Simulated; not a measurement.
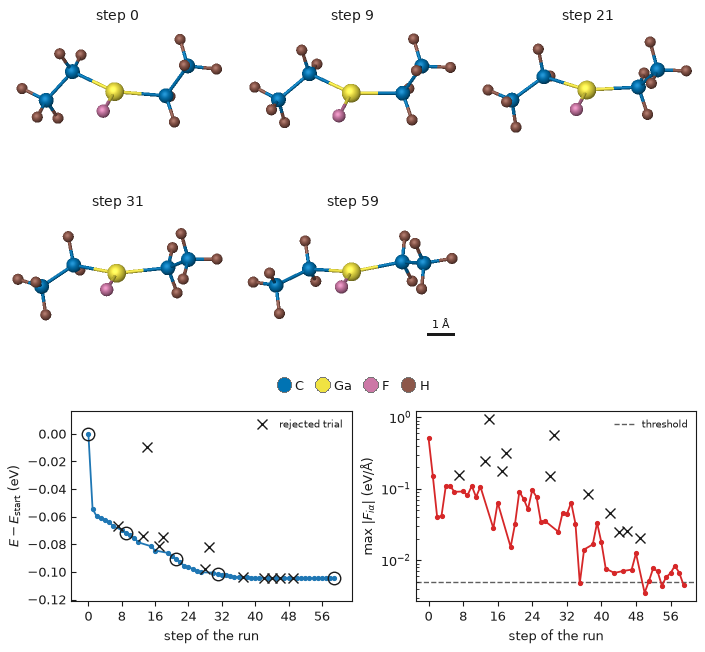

Frames of a relaxation of C$_{4}$H$_{10}$FGa, marked on the history of the run. The picture is a ball-and-stick view, seen at a tilt.

The start comes from PBE-D4/def2-SVP.

Theory: RKS PBE0-D4/def2-TZVP. (force threshold 0.005 eV/Å; at most 150 steps)

Question: Describe the path.

Answer: The energy falls by 0.105 eV in 47 accepted moves (59 points after the start). Largest force component: 0.51 eV/Å at the start, 0.0045 eV/Å at the end. The line search rejected the trial steps at points 7, 13, 14, 17, 18, 28, 29, 37 and more of the run, counted from 0. The forces were under the threshold at step 35 (counted from 0), but the run went on from there. An H atom moves most after the best rigid fit: 1.79 Å. Largest moves by element: H 1.79 Å, C 0.79 Å, F 0.51 Å, Ga 0.44 Å. Near-neighbour distances that change, for instance: C–H 1.110 → 1.092 Å, C–Ga 1.983 → 1.967 Å, F–Ga 1.794 → 1.778 Å, C–C 1.538 → 1.524 Å. Among other motions, groups turn about C–Ga by about 75°, C–Ga by about 60°. From step 0 to 9: an H atom moves most (0.50 Å), energy −0.072 eV. From step 9 to 21: H atoms move most (0.56 Å), energy −0.019 eV. From step 21 to 31: an H atom moves most (0.42 Å), energy −0.011 eV. From step 31 to 59: H atoms move most (0.50 Å), energy −0.003 eV.

| step | E − E(0), eV | largest force component, eV/Å | note |
| --- | --- | --- | --- |
| 0 | 0.0000 | 0.5140 |  |
| 1 | -0.0543 | 0.1493 |  |
| 2 | -0.0598 | 0.0398 |  |
| 3 | -0.0609 | 0.0420 |  |
| 4 | -0.0622 | 0.1097 |  |
| 5 | -0.0641 | 0.1090 |  |
| 6 | -0.0669 | 0.0906 |  |
| 7 | -0.0665 | 0.1578 | rejected |
| 8 | -0.0697 | 0.0918 |  |
| 9 | -0.0718 | 0.0806 |  |
| 10 | -0.0735 | 0.1097 |  |
| 13 | -0.0739 | 0.2433 | rejected |
| 15 | -0.0813 | 0.0280 |  |
| 18 | -0.0744 | 0.3145 | rejected |
| 20 | -0.0886 | 0.0319 |  |
| 23 | -0.0958 | 0.0517 |  |
| 25 | -0.0978 | 0.0767 |  |
| 28 | -0.0981 | 0.1495 | rejected |
| 31 | -0.1017 | 0.0455 |  |
| 33 | -0.1025 | 0.0642 |  |
| 36 | -0.1038 | 0.0142 |  |
| 38 | -0.1040 | 0.0167 |  |
| 41 | -0.1043 | 0.0077 |  |
| 44 | -0.1044 | 0.0252 | rejected |
| 46 | -0.1044 | 0.0257 | rejected |
| 49 | -0.1045 | 0.0202 | rejected |
| 51 | -0.1046 | 0.0051 |  |
| 54 | -0.1046 | 0.0044 |  |
| 56 | -0.1046 | 0.0066 |  |
| 59 | -0.1046 | 0.0045 |  |
